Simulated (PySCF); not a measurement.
# One shape, several levels: CdH2 (SMILES [H][Cd][H])

We compute a comparison of 6 runs (B2PLYP/STO-6G, B3LYP/STO-6G, M06-2X/STO-6G, PBE/STO-6G, CCSDT(Q)/STO-6G, CISD/STO-6G) of CdH2. 

Program for the calculation: PySCF 2.14.0.

2 further runs of the same task are left out: 2 set aside as unsound or not needed.

## Step 1: The molecule

CdH2 has 3 atoms, charge 0, and is taken as a singlet. SMILES: `[H][Cd][H]`. The shape comes from GFN2-xTB, which is rough for such elements, and wasn't checked as a minimum.

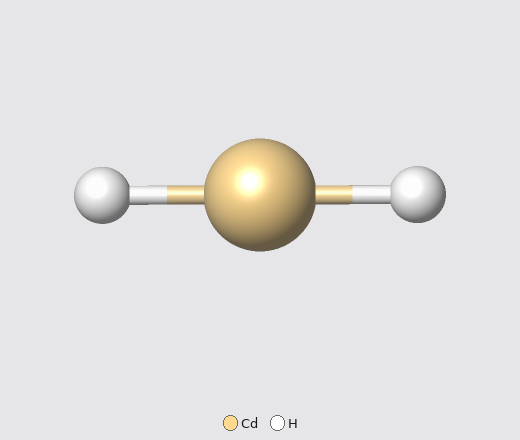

The structure, seen from a chosen angle (cadmium orange, hydrogen white).

## Step 2: The energy at B2PLYP/STO-6G (run 1)

Input file run.py:

```python
# CdH2
from pyscf import gto, dft, mp

mol = gto.M(
    atom=[
    ('Cd', (0.000260, 0.000150, 0.000510)),
    ('H', (-0.017450, -0.021530, 1.657160)),
    ('H', (0.017190, 0.021380, -1.657670)),
],
    basis='sto-6g',
    spin=0,
    verbose=3,
    max_memory=1860,
)

myscf = dft.RKS(mol, xc='0.53*HF + 0.47*B88, 0.73*LYP')
myscf.grids.level = 5
myscf.conv_tol = 1e-10
myscf.kernel()
if not myscf.converged:
    myscf = myscf.newton().run(myscf.mo_coeff, myscf.mo_occ)

pt = mp.MP2(myscf, frozen=14).run()
energy = myscf.e_tot + 0.27 * pt.e_corr
print('PT2 part  %.8f' % (0.27 * pt.e_corr))
print('E(%s) = %.9f' % ('B2PLYP', energy))
```

Command:

```console
$ OMP_NUM_THREADS=1 python run.py
```

Log:

```text
converged SCF energy = -5442.65321431474
E(RMP2) = -5442.69529740257  E_corr = -0.0420830878299673
E(SCS-RMP2) = -5442.70203046931  E_corr = -0.0488161545688115
PT2 part  -0.01136243
E(B2PLYP) = -5442.664576748
```

Run time: 3.6 s. Hardware: 1 thread of Arm Neoverse V1, shared host; peak memory 0.22 GiB.

## Step 3: A single-point energy at B3LYP/STO-6G (run 2)

Input file start.xyz:

```xyz
3

Cd     0.000260     0.000150     0.000510
H     -0.017450    -0.021530     1.657160
H      0.017190     0.021380    -1.657670
```

Input file run.py:

```python
from pyscf import gto, dft

system = gto.M(
    atom='start.xyz',
    spin=0,
    charge=0,
    basis='sto-6g',
    verbose=3,
    max_memory=1860,
)

calc0 = dft.RKS(system)
calc0.xc = 'b3lyp'
calc0.grids.level = 5
calc0.conv_tol = 1e-10
calc0.kernel()
if not calc0.converged:
    calc0 = calc0.newton().run(calc0.mo_coeff, calc0.mo_occ)

etot = calc0.e_tot
print(f'total energy: {etot:.8f} hartree')
```

Command:

```console
$ OMP_NUM_THREADS=1 python run.py
```

Log:

```text
converged SCF energy = -5443.17712023235
total energy: -5443.17712023 hartree
```

It took 3.6 s on 1 thread of Arm Neoverse V1, shared host; peak memory 0.22 GiB.

Run 3 isn't shown in full; the table further down has it.

## Step 4: The energy at PBE/STO-6G (run 4)

Input file input.py:

```python
from pyscf import gto, dft

mol = gto.Mole()
mol.atom = '''
Cd     0.000491     0.000283     0.000964
H     -0.032976    -0.040686     3.131579
H      0.032484     0.040402    -3.132542
'''
mol.basis = 'sto-6g'
mol.unit = 'bohr'
mol.spin = 0
mol.max_memory = 1860
mol.verbose = 3
mol.build()

myscf = dft.RKS(mol, xc='pbe')
myscf.grids.level = 5
myscf.conv_tol = 1e-10
myscf.kernel()
if not myscf.converged:
    myscf = myscf.newton().run(myscf.mo_coeff, myscf.mo_occ)

etot = myscf.e_tot
print('E(%s) = %.9f' % ('PBE', etot))
```

Command:

```console
$ OMP_NUM_THREADS=1 python input.py
```

Log:

```text
converged SCF energy = -5442.59839355811
E(PBE) = -5442.598393558
```

Run time: 3.3 s. Hardware: 1 thread of Arm Neoverse V1, shared host; peak memory 0.22 GiB.

Run 5 isn't shown in full; the table further down has it.

## Step 5: A single-point energy at CISD/STO-6G (run 6)

start.xyz is that of step 3.

Input file run.py:

```python
# CdH2
from pyscf import gto, ci

mol = gto.Mole()
mol.atom = 'start.xyz'
mol.charge = 0
mol.basis = 'sto-6g'
mol.verbose = 3
mol.max_memory = 1860
mol.spin = 0
mol.build()

hf = mol.RHF()
hf.conv_tol = 1e-10
hf.kernel()
if not hf.converged:
    hf = hf.newton().run(hf.mo_coeff, hf.mo_occ)

cisd = ci.CISD(hf, frozen=14)
cisd.kernel()
etot = cisd.e_tot
print(f'total energy: {etot:.8f} hartree')
```

Command:

```console
$ OMP_NUM_THREADS=1 python run.py
```

Log:

```text
converged SCF energy = -5441.06662046122
E(RCISD) = -5441.110696831155  E_corr = -0.04407636993052153
total energy: -5441.11069683 hartree
```

Run time: 1.8 s. Hardware: 1 thread of Arm Neoverse V1, shared host; peak memory 0.12 GiB.

## Step 6: The series

```
run            level  frozen core orbitals  integration grid   energy (Eh)  dipole moment (D) of the reference  HOMO energy (eV)  LUMO energy (eV)  wall time
  1    B2PLYP/STO-6G                    14                 5  -5442.664577                                0.00             -5.37              5.90      3.6 s
  2     B3LYP/STO-6G                     –                 5  -5443.177120                                0.00             -3.75              4.02      3.6 s
  3    M06-2X/STO-6G                     –                 5  -5443.326997                                0.00             -5.90              4.94      4.5 s
  4       PBE/STO-6G                     –                 5  -5442.598394                                0.00             -2.30              3.37      3.3 s
  5  CCSDT(Q)/STO-6G                    14                 –  -5441.112587                                0.00             -7.59              8.69      5.7 s
  6      CISD/STO-6G                    14                 –  -5441.110697                                0.00             -7.59              8.69      1.8 s
```

## Step 7: Summary of results

| quantity | value |
| --- | --- |
| run 6: total energy | -5441.11070 Eh |
| run 6: dipole moment (Hartree–Fock density) | 0.00 D |
| run 6: HOMO energy (Hartree–Fock orbitals) | -7.59 eV |
| run 6: LUMO energy (Hartree–Fock orbitals) | 8.69 eV |
| run 6: HOMO–LUMO gap (Hartree–Fock orbitals) | 16.28 eV |
| run 6: correlation energy (14 core orbitals frozen) | -44.1 mEh |

What this shows: Over runs 1, 2, 3, 4 the HOMO–LUMO gap runs from 5.67 eV (PBE/STO-6G) to 11.27 eV (B2PLYP/STO-6G). A double hybrid's value is that of its SCF part. Totals of different functionals can't be ranked against each other. In runs 1, 2, 3, 4, 5, 6 the basis is minimal, so the values are rough. In runs 1, 2, 3, 4, 5, 6 relativity is left out where basis or elements ask for it. All runs together took 23 s, the longest 5.7 s.
